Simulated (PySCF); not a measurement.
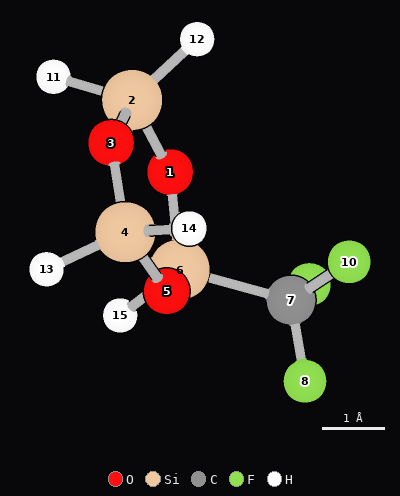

Figure 1. The input geometry (ball-and-stick view, seen at a tilt; atoms are numbered from 1 in the order of the input).

CH$_{5}$F$_{3}$O$_{3}$Si$_{3}$: geometry relaxation

CH$_{5}$F$_{3}$O$_{3}$Si$_{3}$, SMILES FC(F)(F)[SiH]1O[SiH2]O[SiH2]O1, computed with PBE0-D3(BJ)/def2-SVP geometry optimisation, gas phase (PySCF 2.14.0).

### Input
```
{"job": {"xc": "PBE0", "basis": "def2-SVP", "d3": "d3bj", "grid": 2, "kind": "geom", "shake": 0.01}, "charge": 0, "multiplicity": 1}
O      0.055680     0.938026     0.954579
Si     1.668531     1.061855     0.900253
O      2.201172    -0.233933     0.081929
Si     1.510934    -1.439011    -0.704695
O     -0.141991    -1.268025    -0.481641
Si    -0.932014    -0.233398     0.484613
C     -2.321668     0.548856    -0.576767
F     -3.201013    -0.360841    -1.021178
F     -3.062551     1.450341     0.139380
F     -1.901865     1.199436    -1.663852
H      2.122111     0.918401     2.281878
H      1.976673     2.255475     0.132635
H      1.821891    -2.659748    -0.032822
H      1.676354    -1.261633    -2.117352
H     -1.483170    -0.941172     1.637711
```

The first line tells a small driver script what to run in PySCF; the rest is the geometry in Å.

Run on 1 CPU thread, shared host.

Launch command:
```bash
OMP_NUM_THREADS=1 python <driver script> task.json out
```

### Log
```
step   0  E = -1433.41750811  max force = 0.036224
step   1  E = -1433.43502057  max force = 0.007136
step   2  E = -1433.43537501  max force = 0.002262
step   3  E = -1433.43554842  max force = 0.001461
step   4  E = -1433.43576862  max force = 0.003951
step   5  E = -1433.43615453  max force = 0.006687
step   6  E = -1433.43660041  max force = 0.006850
step   7  E = -1433.43669496  max force = 0.004395
step   8  E = -1433.43696027  max force = 0.001638
step   9  E = -1433.43699277  max force = 0.000760
step  10  E = -1433.43700764  max force = 0.000461
step  11  E = -1433.43700979  max force = 0.000300
optimisation converged
```

### Trajectory as extended XYZ (Å, eV, eV/Å), 7 of the 12 frames kept, from step=0 to step=11
```
15
Properties=species:S:1:pos:R:3:forces:R:3 step=0 energy=-39005.27714
O     0.0557    0.9380    0.9546   -0.7474   1.1245   0.5004
Si    1.6685    1.0619    0.9002    0.6931   0.6039   0.5504
O     2.2012   -0.2339    0.0819    1.6547   0.5780   0.2947
Si    1.5109   -1.4390   -0.7047   -1.8627  -0.6232  -0.4873
O    -0.1420   -1.2680   -0.4816    0.2966  -0.4303  -0.4210
Si   -0.9320   -0.2334    0.4846   -1.4918  -0.6938  -0.2960
C    -2.3217    0.5489   -0.5768   -1.3998   0.7662  -0.0291
F    -3.2010   -0.3608   -1.0212    0.1223  -0.3574   0.1881
F    -3.0625    1.4503    0.1394    0.6179  -0.4744  -0.1140
F    -1.9019    1.1994   -1.6639    0.5259   0.0830   0.0430
H     2.1221    0.9184    2.2819    0.4322   0.3229   0.3950
H     1.9767    2.2555    0.1326    0.3838   0.6311  -0.0472
H     1.8219   -2.6597   -0.0328    0.6124  -1.1746   0.1586
H     1.6764   -1.2616   -2.1174    0.5043  -0.2526  -1.0405
H    -1.4832   -0.9412    1.6377   -0.3415  -0.1032   0.3049
15
Properties=species:S:1:pos:R:3:forces:R:3 step=2 energy=-39005.76332
O     0.0187    0.9455    0.9958    0.0432   0.0115   0.1084
Si    1.6826    1.0835    0.9242   -0.0709  -0.0536  -0.0607
O     2.2214   -0.2345    0.0663    0.0804   0.0609   0.0172
Si    1.4704   -1.4824   -0.7285   -0.1163   0.0213  -0.0249
O    -0.1710   -1.2965   -0.4649    0.0376  -0.0397   0.0734
Si   -1.0067   -0.2505    0.5039   -0.0256  -0.0062  -0.0835
C    -2.3676    0.5769   -0.5715   -0.0341   0.0260  -0.1058
F    -3.2394   -0.3207   -1.0520    0.0103  -0.0640   0.0203
F    -3.0719    1.4742    0.1314    0.0016   0.0405   0.0700
F    -1.8395    1.2187   -1.6233    0.0577   0.0042   0.0099
H     2.2403    1.0377    2.2987    0.0041   0.0114   0.0020
H     2.0339    2.3375    0.2151    0.0063   0.0053   0.0051
H     1.9178   -2.7722   -0.1466    0.0028  -0.0150  -0.0159
H     1.7334   -1.3956   -2.1853    0.0102  -0.0152  -0.0023
H    -1.6335   -0.9467    1.6512   -0.0073   0.0126  -0.0130
15
Properties=species:S:1:pos:R:3:forces:R:3 step=4 energy=-39005.77404
O     0.0173    0.9070    1.0777   -0.0383  -0.1439   0.0315
Si    1.6710    1.0616    0.9209    0.1213   0.1610   0.0248
O     2.2074   -0.2233    0.0149   -0.1187  -0.0714  -0.0608
Si    1.4269   -1.4859   -0.7382    0.2032  -0.0803  -0.0911
O    -0.1972   -1.3295   -0.3968   -0.0043  -0.0586   0.0663
Si   -1.0257   -0.2616    0.5495   -0.0181   0.0983   0.0261
C    -2.3121    0.6036   -0.5805   -0.0788   0.0647   0.0620
F    -3.1879   -0.2742   -1.0890   -0.0125   0.0077  -0.0147
F    -3.0165    1.5294    0.0910    0.0445  -0.0528  -0.0466
F    -1.7160    1.2216   -1.6092    0.0137   0.0042  -0.0173
H     2.3011    1.0099    2.2645   -0.0225  -0.0162   0.0025
H     1.9683    2.3414    0.2294   -0.0018  -0.0328  -0.0166
H     1.9321   -2.7738   -0.1870   -0.0552   0.0754  -0.0054
H     1.6262   -1.4140   -2.2096   -0.0199   0.0349   0.0602
H    -1.7059   -0.9375    1.6770   -0.0127   0.0100  -0.0208
15
Properties=species:S:1:pos:R:3:forces:R:3 step=6 energy=-39005.79667
O     0.0410    0.7339    1.3250   -0.1184  -0.0682  -0.0129
Si    1.6320    1.0087    0.9067    0.2347   0.1287  -0.0090
O     2.0929   -0.1815   -0.1608   -0.2472  -0.1654  -0.0484
Si    1.2877   -1.5089   -0.7806    0.3523   0.1306  -0.0474
O    -0.2636   -1.4540   -0.1821   -0.1329  -0.1527   0.0124
Si   -1.0700   -0.3084    0.6848    0.0506   0.1142   0.0676
C    -2.1128    0.6877   -0.5839   -0.1140   0.0032   0.1972
F    -3.0197   -0.0892   -1.1928   -0.0025   0.0593  -0.0471
F    -2.7731    1.7068   -0.0111    0.0372  -0.0788  -0.0617
F    -1.3194    1.2083   -1.5327    0.0511   0.0159  -0.0813
H     2.4680    0.9274    2.1311   -0.0259  -0.0199   0.0035
H     1.7466    2.3407    0.2607   -0.0088  -0.0307  -0.0252
H     1.9474   -2.7565   -0.3174   -0.0306   0.0246   0.0366
H     1.2591   -1.4401   -2.2629   -0.0187   0.0488   0.0171
H    -1.9273   -0.9002    1.7307   -0.0269  -0.0096  -0.0015
15
Properties=species:S:1:pos:R:3:forces:R:3 step=7 energy=-39005.79924
O     0.0579    0.6247    1.4475   -0.0797   0.1173   0.0496
Si    1.5919    0.9926    0.8972    0.1511  -0.0195  -0.0911
O     1.9845   -0.1473   -0.2523   -0.1499  -0.1433   0.0171
Si    1.2000   -1.5153   -0.8048    0.2260   0.2230   0.0225
O    -0.2952   -1.5353   -0.0656   -0.1409  -0.1793  -0.0669
Si   -1.0841   -0.3428    0.7534    0.0505   0.0058   0.0716
C    -1.9770    0.7189   -0.5765   -0.1230  -0.0730   0.1202
F    -2.8951    0.0159   -1.2546    0.0274   0.0593  -0.0122
F    -2.5925    1.7885   -0.0549    0.0196  -0.0112  -0.0436
F    -1.0750    1.1688   -1.4684    0.0306   0.0553  -0.0727
H     2.5312    0.9060    2.0430   -0.0059  -0.0100  -0.0020
H     1.5956    2.3412    0.2787   -0.0006  -0.0052  -0.0035
H     1.9455   -2.7302   -0.3969    0.0085  -0.0175   0.0209
H     1.0397   -1.4357   -2.2762   -0.0087   0.0115  -0.0147
H    -2.0384   -0.8751    1.7451   -0.0052  -0.0131   0.0048
15
Properties=species:S:1:pos:R:3:forces:R:3 step=9 energy=-39005.80735
O     0.0477    0.6807    1.3806   -0.0120   0.0198   0.0015
Si    1.6158    1.0051    0.8955   -0.0129  -0.0158  -0.0163
O     2.0278   -0.1708   -0.2049   -0.0096  -0.0136   0.0141
Si    1.2468   -1.5146   -0.7953   -0.0039   0.0391   0.0107
O    -0.2871   -1.5145   -0.1277   -0.0234  -0.0081   0.0105
Si   -1.0744   -0.3362    0.7213    0.0358  -0.0042  -0.0247
C    -2.0476    0.7049   -0.5700   -0.0293  -0.0367   0.0041
F    -2.9670   -0.0146   -1.2275    0.0164   0.0193   0.0059
F    -2.6758    1.7498   -0.0170   -0.0069   0.0117   0.0101
F    -1.1913    1.1942   -1.4883    0.0226   0.0036  -0.0082
H     2.4985    0.9211    2.0851    0.0068   0.0024  -0.0032
H     1.6759    2.3366    0.2450    0.0023   0.0050   0.0045
H     1.9491   -2.7435   -0.3520    0.0089  -0.0120  -0.0050
H     1.1513   -1.4236   -2.2720   -0.0013  -0.0073  -0.0109
H    -1.9808   -0.8998    1.7417    0.0065  -0.0033   0.0069
15
Properties=species:S:1:pos:R:3:forces:R:3 step=11 energy=-39005.80781
O     0.0511    0.6757    1.3905    0.0082   0.0118  -0.0011
Si    1.6125    1.0035    0.8861   -0.0046  -0.0017  -0.0005
O     2.0107   -0.1721   -0.2190    0.0148   0.0045   0.0051
Si    1.2298   -1.5170   -0.8032   -0.0088  -0.0147  -0.0120
O    -0.2952   -1.5273   -0.1136    0.0100   0.0029   0.0002
Si   -1.0720   -0.3411    0.7333   -0.0154  -0.0098   0.0074
C    -2.0338    0.7087   -0.5592   -0.0050   0.0050  -0.0037
F    -2.9544    0.0048   -1.2288    0.0020  -0.0007   0.0018
F    -2.6541    1.7591   -0.0070   -0.0001  -0.0022   0.0035
F    -1.1622    1.1932   -1.4682    0.0003  -0.0007   0.0013
H     2.5119    0.9199    2.0632    0.0023  -0.0004  -0.0021
H     1.6640    2.3366    0.2379   -0.0008  -0.0011  -0.0006
H     1.9456   -2.7447   -0.3751   -0.0028   0.0052  -0.0040
H     1.1132   -1.4249   -2.2791   -0.0015   0.0001   0.0039
H    -1.9782   -0.8998    1.7568    0.0012   0.0019   0.0010
```

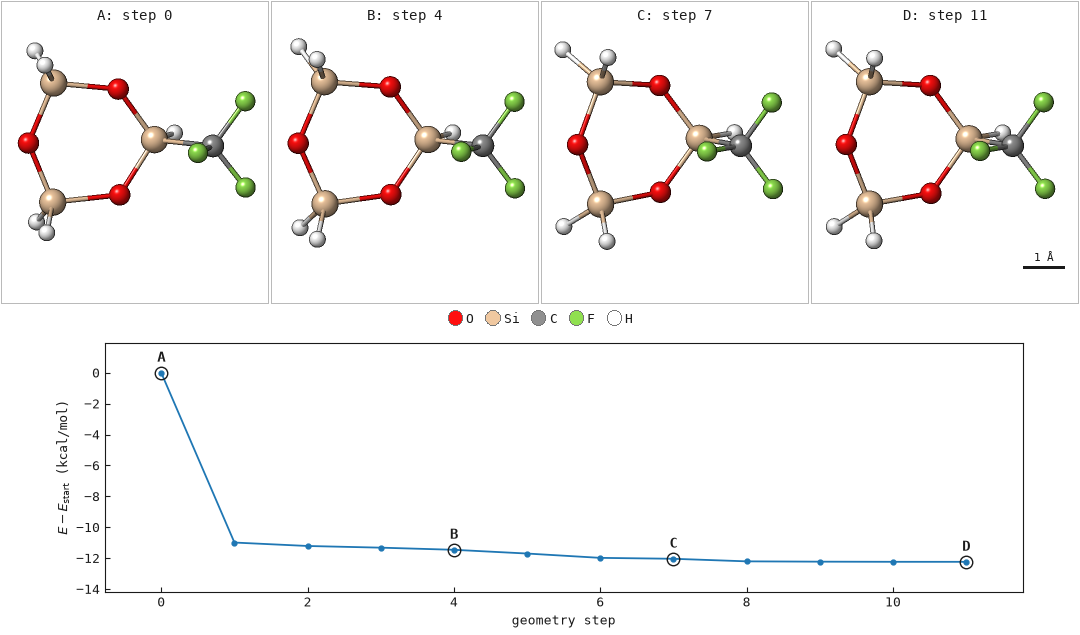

Figure 2. Frames of the relaxation (ball-and-stick view, seen at a tilt) above the curves, on which the letters mark them (steps are counted from 0).

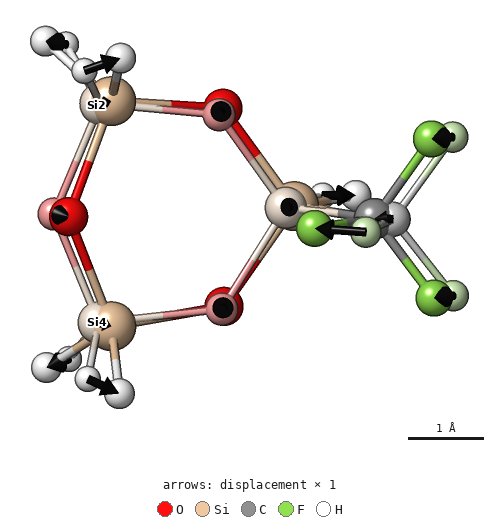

Figure 3. Start (faint) and end (solid) with the displacements as black arrows, at true length (ball-and-stick view, seen at a tilt). The two geometries are laid on each other by the best rigid fit. Over 11 geometry steps the energy falls by 12.2 kcal/mol. The largest force component goes from 1.9 to 0.015 eV/Å. The atom that moves furthest after the best rigid fit is F10 (0.71 Å). Largest moves by element: F 0.71 Å, H 0.52 Å, O 0.49 Å, Si 0.32 Å, C 0.25 Å. Among the contacts that change: O3–Si4 1.596 → 1.661 Å, Si4–H13 1.428 → 1.484 Å, O1–Si2 1.619 → 1.673 Å, O1–Si6 1.603 → 1.651 Å. Among the angles that change: H13–Si4–H14 123.0° → 112.1°, H11–Si2–H12 121.0° → 112.1°, O5–Si4–H14 103.4° → 109.8°. (Atoms are counted from 1 in the order of the input.)

### Key numbers

| quantity | value |
| --- | --- |
| outcome | converged |
| total energy | −1433.437010 hartree |
| dipole moment | 1.85 D |
| point group | C1 |
| wall time | 7.9 min |
| peak memory | 1 GiB |

Hardware: one thread of Arm Neoverse N1. The machine was shared with other jobs.
